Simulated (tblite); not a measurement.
## Run report: Zn25O25, geometry relaxation (part 1 of 3)

System: Zn25O25 ((5,0) ZnO nanotube piece).
Method: GFN2-xTB geometry optimisation, gas phase (tblite 0.8.0).

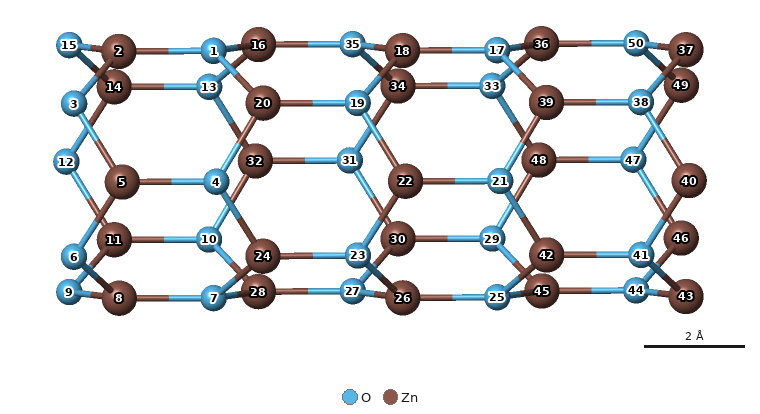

Figure 1. The structure as given in the input (ball-and-stick view, seen at a tilt; atoms are numbered from 1 in the order of the input). Sticks mark near contacts.

Input file:
```
{"job": {"kind": "relax", "xc": "GFN2-xTB", "basis": "xTB"}, "charge": 0, "multiplicity": 1}
O      2.126700     1.539800    -3.331500
Zn     2.118600     1.544200    -5.239600
O      0.815700     2.492000    -6.183100
O     -0.811200     2.498700    -3.336100
Zn    -0.811500     2.493100    -5.229300
O     -2.125100     1.541100    -6.186700
O     -2.622600     0.001700    -3.333200
Zn    -2.619300     0.002700    -5.231200
O     -2.119100    -1.543700    -6.184500
O     -0.813300    -2.495100    -3.328300
Zn    -0.812600    -2.495500    -5.234800
O      0.808000    -2.496300    -6.184100
O      2.118400    -1.540900    -3.324900
Zn     2.124000    -1.542200    -5.235400
O      2.620500     0.005100    -6.183900
Zn     2.620800     0.000600    -2.372200
O      2.122200     1.543500     2.379400
Zn     2.120700     1.538200     0.474700
O      0.809900     2.496100    -0.473200
Zn     0.813300     2.495200    -2.375800
O     -0.812800     2.498100     2.380000
Zn    -0.811400     2.495800     0.475500
O     -2.118400     1.546200    -0.469100
Zn    -2.126000     1.537300    -2.380000
O     -2.622200     0.002600     2.379400
Zn    -2.628800    -0.000900     0.478200
O     -2.121100    -1.539300    -0.476400
Zn    -2.122400    -1.541000    -2.377300
O     -0.809900    -2.493900     2.376500
Zn    -0.809400    -2.493900     0.479100
O      0.814100    -2.493700    -0.476800
Zn     0.808600    -2.493000    -2.378300
O      2.120800    -1.541500     2.376600
Zn     2.123900    -1.542900     0.479400
O      2.623900     0.001800    -0.479000
Zn     2.623200     0.002200     3.327000
Zn     2.121000     1.541700     6.180000
O      0.811400     2.496800     5.230100
Zn     0.811600     2.490400     3.329800
Zn    -0.815300     2.497700     6.185300
O     -2.121900     1.539300     5.236500
Zn    -2.115900     1.536000     3.333600
Zn    -2.617800     0.001000     6.180500
O     -2.119200    -1.542100     5.230900
Zn    -2.125500    -1.539900     3.332300
Zn    -0.812400    -2.492700     6.180700
O      0.812900    -2.494200     5.232100
Zn     0.810200    -2.491700     3.332200
Zn     2.123400    -1.541200     6.184300
O      2.624600     0.000700     5.234700
```

The first line tells a small driver script what to run in tblite; the rest is the geometry in Å.

Run on 8 CPU threads, shared host.

Command:
```bash
OMP_NUM_THREADS=8 python <driver script> task.json out
```

Log:
```
step      E/eV     max force
  0   -3165.98170    0.945
  1   -3166.27463    0.838
  2   -3167.70004    0.718
  3   -3167.77099    0.648
  4   -3168.28968    0.417
  5   -3168.34272    0.367
  6   -3168.63305    0.327
  7   -3168.69827    0.386
  8   -3168.74966    0.387
  9   -3168.81447    0.333
 10   -3168.90094    0.344
 11   -3168.97952    0.470
 12   -3169.06268    0.542
 13   -3169.15280    0.490
 14   -3169.24575    0.353
 15   -3169.32093    0.374
 16   -3169.36740    0.303
 17   -3169.39380    0.255
 18   -3169.42179    0.186
 19   -3169.45305    0.229
 20   -3169.47665    0.217
 21   -3169.49180    0.167
 22   -3169.50575    0.190
 23   -3169.52462    0.198
 24   -3169.54476    0.199
 25   -3169.56104    0.171
 26   -3169.57288    0.152
 27   -3169.58372    0.146
 28   -3169.59379    0.128
 29   -3169.60168    0.110
 30   -3169.60796    0.120
 31   -3169.61334    0.092
 32   -3169.61735    0.073
 33   -3169.61993    0.054
 34   -3169.62158    0.052
 35   -3169.62285    0.048
 36   -3169.62404    0.044
 37   -3169.62510    0.040
 38   -3169.62615    0.044
 39   -3169.62744    0.050
 40   -3169.62921    0.046
 41   -3169.63143    0.059
 42   -3169.63381    0.080
 43   -3169.63595    0.094
 44   -3169.63846    0.086
 45   -3169.64444    0.091
 46   -3169.64909    0.089
 47   -3169.65485    0.064
 48   -3169.65759    0.061
 49   -3169.65907    0.052
 50   -3169.66030    0.049
 51   -3169.66199    0.049
 52   -3169.66331    0.053
 53   -3169.66439    0.056
 54   -3169.66517    0.058
 55   -3169.66579    0.058
 56   -3169.66644    0.057
 57   -3169.66726    0.056
 58   -3169.66854    0.061
 59   -3169.67094    0.085
 60   -3169.67575    0.115
 61   -3169.68570    0.155
 62   -3169.69503    0.274
 63   -3169.71031    0.263
 64   -3169.74828    0.343
 65   -3169.79095    0.400
 66   -3169.82028    0.488
 67   -3169.89834    0.459
 68   -3170.01367    0.662
 69   -3170.18308    0.779
 70   -3170.40509    1.190
 71   -3170.56635    1.964
 72   -3170.66503    2.214
 73   -3170.93370    1.977
 74   -3171.40821    1.535
 75   -3171.76293    1.190
 76   -3172.26724    0.994
 77   -3172.64546    1.453
 78   -3172.90445    0.821
 79   -3173.16975    0.708
 80   -3173.35832    0.510
 81   -3173.46708    0.496
 82   -3173.57446    0.481
 83   -3173.63898    0.338
 84   -3173.70422    0.309
 85   -3173.74891    0.390
 86   -3173.78943    0.456
 87   -3173.82162    0.353
 88   -3173.84701    0.259
 89   -3173.86888    0.227
 90   -3173.88840    0.269
 91   -3173.90708    0.268
 92   -3173.92547    0.204
 93   -3173.94157    0.161
 94   -3173.95566    0.206
 95   -3173.97423    0.245
 96   -3173.99358    0.265
 97   -3174.01404    0.302
 98   -3174.03524    0.233
 99   -3174.05774    0.208
100   -3174.08038    0.233
101   -3174.10512    0.294
102   -3174.13059    0.312
103   -3174.15608    0.254
104   -3174.17752    0.290
105   -3174.20095    0.261
106   -3174.22134    0.222
107   -3174.23886    0.176
108   -3174.25108    0.177
109   -3174.26405    0.170
110   -3174.27604    0.162
111   -3174.28908    0.170
112   -3174.30232    0.179
113   -3174.31376    0.142
114   -3174.32290    0.125
115   -3174.33082    0.126
116   -3174.33869    0.148
117   -3174.34763    0.155
118   -3174.35706    0.154
119   -3174.36645    0.151
120   -3174.37631    0.157
121   -3174.38767    0.177
122   -3174.40214    0.231
123   -3174.42001    0.290
124   -3174.44574    0.335
125   -3174.48187    0.404
126   -3174.54089    0.414
127   -3174.59477    0.514
128   -3174.70465    0.788
129   -3174.82470    0.635
130   -3174.94970    0.744
131   -3175.06902    0.882
132   -3175.18867    0.785
133   -3175.36980    0.458
134   -3175.45317    0.636
135   -3175.55863    0.541
136   -3175.66882    0.458
137   -3175.79706    0.362
138   -3175.88318    0.444
139   -3175.96929    0.472
140   -3176.04744    0.436
141   -3176.11591    0.477
142   -3176.17008    0.479
143   -3176.22955    0.324
144   -3176.29518    0.287
145   -3176.33168    0.293
146   -3176.38251    0.282
147   -3176.41574    0.344
148   -3176.44927    0.363
149   -3176.51052    0.392
150   -3176.57491    0.386
151   -3176.63034    0.352
152   -3176.68617    0.304
153   -3176.72979    0.338
154   -3176.76470    0.361
155   -3176.79828    0.332
156   -3176.85363    0.362
157   -3176.89438    0.323
158   -3176.94855    0.441
159   -3176.99184    0.456
160   -3177.05272    0.458
161   -3177.14419    0.505
162   -3177.26656    0.698
163   -3177.40353    0.720
164   -3177.57974    0.708
165   -3177.74462    0.730
166   -3177.91968    0.584
167   -3178.13183    0.528
168   -3178.27642    0.552
169   -3178.39157    0.564
170   -3178.54287    0.634
171   -3178.76770    1.097
172   -3179.02959    1.151
173   -3179.42051    0.747
174   -3179.74417    0.722
175   -3180.05678    0.801
176   -3180.31147    0.698
177   -3180.58435    0.671
178   -3180.81577    0.734
179   -3181.04065    0.739
180   -3181.25112    0.749
181   -3181.45251    0.643
182   -3181.62750    0.682
183   -3181.75992    0.569
184   -3181.86967    0.584
185   -3182.02075    0.523
186   -3182.12360    0.483
187   -3182.21168    0.407
188   -3182.27658    0.394
189   -3182.33347    0.341
190   -3182.38577    0.288
191   -3182.42987    0.227
192   -3182.45409    0.208
193   -3182.47369    0.203
194   -3182.49892    0.231
195   -3182.52988    0.247
196   -3182.55954    0.243
197   -3182.58613    0.259
198   -3182.61388    0.248
199   -3182.64742    0.247
200   -3182.68563    0.300
201   -3182.72743    0.331
202   -3182.77204    0.353
203   -3182.82600    0.401
204   -3182.88420    0.473
205   -3182.94608    0.524
206   -3182.99627    0.491
207   -3183.05291    0.436
208   -3183.10522    0.349
209   -3183.16669    0.327
210   -3183.21090    0.388
211   -3183.25099    0.388
212   -3183.28342    0.274
213   -3183.31072    0.297
214   -3183.34235    0.278
215   -3183.39052    0.322
216   -3183.45311    0.440
217   -3183.53622    0.602
218   -3183.60458    0.505
219   -3183.68823    0.520
220   -3183.75238    0.456
221   -3183.80777    0.390
222   -3183.85692    0.362
223   -3183.88199    0.353
224   -3183.92002    0.302
225   -3183.95690    0.266
226   -3183.98817    0.266
227   -3184.01261    0.286
228   -3184.03545    0.319
229   -3184.06444    0.339
230   -3184.09709    0.371
231   -3184.13088    0.375
232   -3184.16046    0.377
233   -3184.19695    0.363
234   -3184.23889    0.343
235   -3184.28799    0.306
236   -3184.32240    0.340
237   -3184.35032    0.254
238   -3184.37121    0.228
239   -3184.39687    0.204
240   -3184.41996    0.219
241   -3184.43647    0.210
242   -3184.45362    0.178
243   -3184.47144    0.219
244   -3184.48777    0.191
245   -3184.50021    0.154
246   -3184.50934    0.161
247   -3184.51798    0.153
248   -3184.52756    0.166
249   -3184.53727    0.164
250   -3184.54626    0.154
251   -3184.55485    0.147
252   -3184.56354    0.149
253   -3184.57255    0.135
254   -3184.58070    0.124
255   -3184.58681    0.087
256   -3184.59079    0.073
257   -3184.59349    0.061
258   -3184.59564    0.058
259   -3184.59761    0.052
260   -3184.59929    0.060
261   -3184.60048    0.049
262   -3184.60131    0.042
263   -3184.60206    0.039
264   -3184.60285    0.031
265   -3184.60350    0.027
266   -3184.60387    0.024
267   -3184.60411    0.025
268   -3184.60433    0.023
269   -3184.60459    0.017
```

Trajectory as extended XYZ (Å, eV, eV/Å), 10 of the 24 frames kept, from step=0 to step=269:
```
50
Properties=species:S:1:pos:R:3:forces:R:3 step=0 energy=-3165.98170
O     2.1267    1.5398   -3.3315    0.0590   0.0810   0.1870
Zn    2.1186    1.5442   -5.2396   -0.6080  -0.4820  -0.3670
O     0.8157    2.4920   -6.1831   -0.0690  -0.0110   0.8590
O    -0.8112    2.4987   -3.3361   -0.0340   0.0740   0.2540
Zn   -0.8115    2.4931   -5.2293    0.2560  -0.7640  -0.4930
O    -2.1251    1.5411   -6.1867    0.0510  -0.0120   0.8900
O    -2.6226    0.0017   -3.3332   -0.1170  -0.0220   0.2060
Zn   -2.6193    0.0027   -5.2312    0.7950  -0.0220  -0.4750
O    -2.1191   -1.5437   -6.1845    0.0140   0.0480   0.8760
O    -0.8133   -2.4951   -3.3283   -0.0340  -0.1030   0.1680
Zn   -0.8126   -2.4955   -5.2348    0.2600   0.7510  -0.4110
O     0.8080   -2.4963   -6.1841    0.0030   0.0440   0.8770
O     2.1184   -1.5409   -3.3249    0.1010  -0.0600   0.1380
Zn    2.1240   -1.5422   -5.2354   -0.6630   0.4770  -0.4070
O     2.6205    0.0051   -6.1839   -0.0330  -0.0320   0.8590
Zn    2.6208    0.0006   -2.3722   -0.8220   0.0020  -0.1330
O     2.1222    1.5435    2.3794    0.1100   0.0580   0.2160
Zn    2.1207    1.5382    0.4747   -0.6470  -0.4460  -0.1280
O     0.8099    2.4961   -0.4732    0.0600   0.1480   0.1170
Zn    0.8133    2.4952   -2.3758   -0.2650  -0.7950  -0.1080
O    -0.8128    2.4981    2.3800   -0.0190   0.1010   0.2420
Zn   -0.8114    2.4958    0.4755    0.2600  -0.7420  -0.1050
O    -2.1184    1.5462   -0.4691   -0.1720   0.0490   0.0700
Zn   -2.1260    1.5373   -2.3800    0.7090  -0.4290  -0.0440
O    -2.6222    0.0026    2.3794   -0.1330  -0.0290   0.2420
Zn   -2.6288   -0.0009    0.4782    0.8210   0.0230  -0.1550
O    -2.1211   -1.5393   -0.4764   -0.1320  -0.0960   0.1400
Zn   -2.1224   -1.5410   -2.3773    0.6690   0.4830  -0.0840
O    -0.8099   -2.4939    2.3765   -0.0530  -0.1020   0.2740
Zn   -0.8094   -2.4939    0.4791    0.2570   0.7640  -0.1770
O     0.8141   -2.4937   -0.4768    0.0270  -0.1530   0.1490
Zn    0.8086   -2.4930   -2.3783   -0.2590   0.7780  -0.0670
O     2.1208   -1.5415    2.3766    0.1080  -0.0600   0.2610
Zn    2.1239   -1.5429    0.4794   -0.6460   0.4800  -0.1830
O     2.6239    0.0018   -0.4790    0.1580  -0.0240   0.1810
Zn    2.6232    0.0022    3.3270   -0.6180  -0.0120  -0.3380
Zn    2.1210    1.5417    6.1800   -0.1020  -0.0560  -0.7620
O     0.8114    2.4968    5.2301   -0.0020   0.0060   0.3600
Zn    0.8116    2.4904    3.3298   -0.2170  -0.5650  -0.3670
Zn   -0.8153    2.4977    6.1853    0.0670  -0.0880  -0.7310
O    -2.1219    1.5393    5.2365   -0.0210   0.0210   0.3110
Zn   -2.1159    1.5360    3.3336    0.4980  -0.3280  -0.3710
Zn   -2.6178    0.0010    6.1805    0.1030  -0.0170  -0.7310
O    -2.1192   -1.5421    5.2309   -0.0440   0.0010   0.3380
Zn   -2.1255   -1.5399    3.3323    0.5270   0.3480  -0.3970
Zn   -0.8124   -2.4927    6.1807    0.0730   0.0870  -0.7320
O     0.8129   -2.4942    5.2321   -0.0090  -0.0190   0.3450
Zn    0.8102   -2.4917    3.3322   -0.1970   0.5820  -0.3770
Zn    2.1234   -1.5412    6.1843   -0.0900   0.0530  -0.7330
O     2.6246    0.0007    5.2347    0.0220   0.0080   0.3140
```

Run time: the GFN2-xTB geometry optimisation behind this (50 atoms in its input) took 33 s on 8 threads of Arm Neoverse V1, with a peak memory of 0.16 GiB. The machine was shared with other jobs.
